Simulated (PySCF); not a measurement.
# C5H12S (2-methyl-1-butanethiol): levels of theory compared

We compute a comparison of 6 runs (BHLYP/6-31G*, CAM-B3LYP/6-31G*, M06-L/6-31G*, r2SCAN/6-31G*, wB97X/6-31G*, SCS-MP2/6-31G*) of C5H12S (2-methyl-1-butanethiol). Input form: a Python script.

The results are computed with PySCF 2.14.0.

1 further run of the same task is left out (set aside as unsound or not needed).

## Step 1: Starting point

C5H12S: 18 atoms, total charge 0, spin state singlet. SMILES: `CCC(C)CS`. One bond was lengthened or shortened from a relaxed shape.

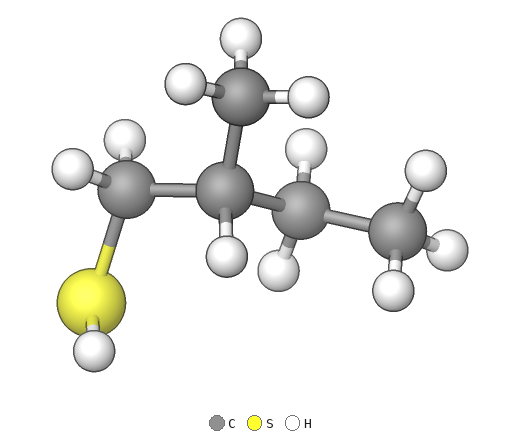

Viewed from a chosen angle; carbon grey, sulfur yellow, hydrogen white.

## Step 2: A single-point energy at BHLYP/6-31G(d) (spherical functions) (run 1)

geometry.xyz

```xyz
18
C5H12S
C     -1.762101    -1.221419    -0.202277
C     -0.279091    -1.099259     0.125623
C      0.233599     0.343661     0.088923
C     -0.319941     1.174761     1.245213
C      1.759249     0.370741     0.151513
S      2.564469    -0.406139    -1.290837
H     -2.051051    -2.269199    -0.238517
H     -2.374581    -0.728949     0.548743
H     -1.977871    -0.774639    -1.170727
H      0.289479    -1.686229    -0.599627
H     -0.087651    -1.520329     1.115533
H     -0.130300     0.871800    -0.997600
H     -0.037891     0.732731     2.198523
H      0.069339     2.190141     1.208233
H     -1.403691     1.226601     1.194553
H      2.133119     1.392921     0.221333
H      2.120589    -0.195939     1.009653
H      2.061129     0.427801    -2.199327
```

calc.py

```python
from pyscf import gto, dft

molecule = gto.M(
    atom='geometry.xyz',
    max_memory=1860,
    charge=0,
    basis='6-31g*',
    verbose=4,
)

mf = dft.RKS(molecule, xc='bhandhlyp')
mf.conv_tol = 1e-10
mf.grids.level = 5
mf.kernel()
if not mf.converged:
    mf = mf.newton().run(mf.mo_coeff, mf.mo_occ)

etot = mf.e_tot
print(f'total energy: {etot:.8f} hartree')
```

On the command line:

```console
$ OMP_NUM_THREADS=1 python calc.py
```

Log:

```text
PySCF version 2.14.0

[... 86 lines left out ...]
converged SCF energy = -595.778894495365
total energy: -595.77889450 hartree
```

It took 63 s on 1 thread of Intel Xeon at 2.70GHz, shared host; peak memory 0.63 GiB.

## Step 3: The energy at CAM-B3LYP/6-31G(d) (spherical functions) (run 2)

calc.py

```python
from pyscf import gto, dft

mol = gto.M(
    atom='''
C   -1.762101  -1.221419  -0.202277
C   -0.279091  -1.099259   0.125623
C    0.233599   0.343661   0.088923
C   -0.319941   1.174761   1.245213
C    1.759249   0.370741   0.151513
S    2.564469  -0.406139  -1.290837
H   -2.051051  -2.269199  -0.238517
H   -2.374581  -0.728949   0.548743
H   -1.977871  -0.774639  -1.170727
H    0.289479  -1.686229  -0.599627
H   -0.087651  -1.520329   1.115533
H   -0.130300   0.871800  -0.997600
H   -0.037891   0.732731   2.198523
H    0.069339   2.190141   1.208233
H   -1.403691   1.226601   1.194553
H    2.133119   1.392921   0.221333
H    2.120589  -0.195939   1.009653
H    2.061129   0.427801  -2.199327
''',
    verbose=3,
    charge=0,
    max_memory=1860,
    basis='6-31g*',
)

mf = dft.RKS(mol)
mf.xc = 'cam-b3lyp'
mf.grids.level = 5
mf.conv_tol = 1e-10
mf.kernel()
if not mf.converged:
    mf = mf.newton().run(mf.mo_coeff, mf.mo_occ)

e_tot = mf.e_tot
print('E(%s) = %.9f' % ('CAM-B3LYP', e_tot))
```

On the command line:

```console
$ OMP_NUM_THREADS=1 python calc.py
```

Log:

```text
converged SCF energy = -595.795600359149
E(CAM-B3LYP) = -595.795600359
```

It took 1.8 min on 1 thread of Intel Xeon at 2.70GHz, shared host; peak memory 0.63 GiB.

Runs 3 to 5 aren't shown in full; the table further down has their settings and results.

## Step 4: The energy at SCS-MP2/6-31G(d) (spherical functions) (run 6)

mol.xyz

```xyz
18
C5H12S
C     -1.762101    -1.221419    -0.202277
C     -0.279091    -1.099259     0.125623
C      0.233599     0.343661     0.088923
C     -0.319941     1.174761     1.245213
C      1.759249     0.370741     0.151513
S      2.564469    -0.406139    -1.290837
H     -2.051051    -2.269199    -0.238517
H     -2.374581    -0.728949     0.548743
H     -1.977871    -0.774639    -1.170727
H      0.289479    -1.686229    -0.599627
H     -0.087651    -1.520329     1.115533
H     -0.130300     0.871800    -0.997600
H     -0.037891     0.732731     2.198523
H      0.069339     2.190141     1.208233
H     -1.403691     1.226601     1.194553
H      2.133119     1.392921     0.221333
H      2.120589    -0.195939     1.009653
H      2.061129     0.427801    -2.199327
```

calc.py

```python
from pyscf import gto, scf, mp

molecule = gto.Mole()
molecule.atom = 'mol.xyz'
molecule.verbose = 4
molecule.basis = '6-31g*'
molecule.max_memory = 1860
molecule.build()

mf = scf.RHF(molecule)
mf.conv_tol = 1e-10
mf.kernel()
if not mf.converged:
    mf = mf.newton().run(mf.mo_coeff, mf.mo_occ)

pt = mp.MP2(mf, frozen=10).run()
energy = mf.e_tot + 1.2 * pt.e_corr_os + pt.e_corr_ss / 3
print('Final energy', energy)
```

On the command line:

```console
$ OMP_NUM_THREADS=1 python calc.py
```

Log:

```text
PySCF version 2.14.0

[... 74 lines left out ...]
converged SCF energy = -593.819615800757
[... 1 line left out ...]
******** <class 'pyscf.mp.mp2.RMP2'> ********
nocc = 19, nmo = 102
frozen orbitals 10
E(RMP2) = -594.597299844574  E_corr = -0.777684043816744
E(SCS-RMP2) = -594.593219041989  E_corr = -0.773603241231942
E_corr(same-spin) = -0.184174166940175
E_corr(oppo-spin) = -0.59350987687657
Final energy -594.5932190419888
```

Wall time 9.9 s (1 thread of Intel Xeon at 2.70GHz, shared host); peak memory 0.36 GiB.

## Step 5: The series

```tsv
run	level	integration grid	frozen core orbitals	energy (Eh)	dipole moment (D) of the reference	HOMO energy (eV)	LUMO energy (eV)	wall time
1	BHLYP/6-31G* (spherical functions)	5	–	-595.778894	1.78	-7.70	2.17	63 s
2	CAM-B3LYP/6-31G* (spherical functions)	5	–	-595.795600	1.78	-7.90	2.28	1.8 min
3	M06-L/6-31G* (spherical functions)	5	–	-595.875268	1.75	-5.61	0.36	96 s
4	r2SCAN/6-31G* (spherical functions)	5	–	-595.752060	1.87	-5.59	0.33	1.7 min
5	wB97X/6-31G* (spherical functions)	5	–	-595.864334	1.81	-9.01	3.30	98 s
6	SCS-MP2/6-31G* (spherical functions)	–	10	-594.593219	1.82	-9.53	4.83	9.9 s
```

## Step 6: What came out

| quantity | value |
| --- | --- |
| run 6: total energy | -594.59322 Eh |
| run 6: dipole moment (Hartree–Fock density) | 1.82 D |
| run 6: HOMO energy (Hartree–Fock orbitals) | -9.53 eV |
| run 6: LUMO energy (Hartree–Fock orbitals) | 4.83 eV |
| run 6: HOMO–LUMO gap (Hartree–Fock orbitals) | 14.36 eV |
| run 6: correlation energy (10 core orbitals frozen) | -773.6 mEh |

In words: Over runs 1, 2, 3, 4, 5 the dipole moment (its size) runs from 1.75 D (M06-L/6-31G*) to 1.87 D (r2SCAN/6-31G*). Over runs 1, 2, 3, 4, 5 the HOMO–LUMO gap runs from 5.92 eV (r2SCAN/6-31G*) to 12.30 eV (wB97X/6-31G*). Totals of different functionals can't be ranked against each other. All runs together took 7.9 min, the longest 1.8 min.
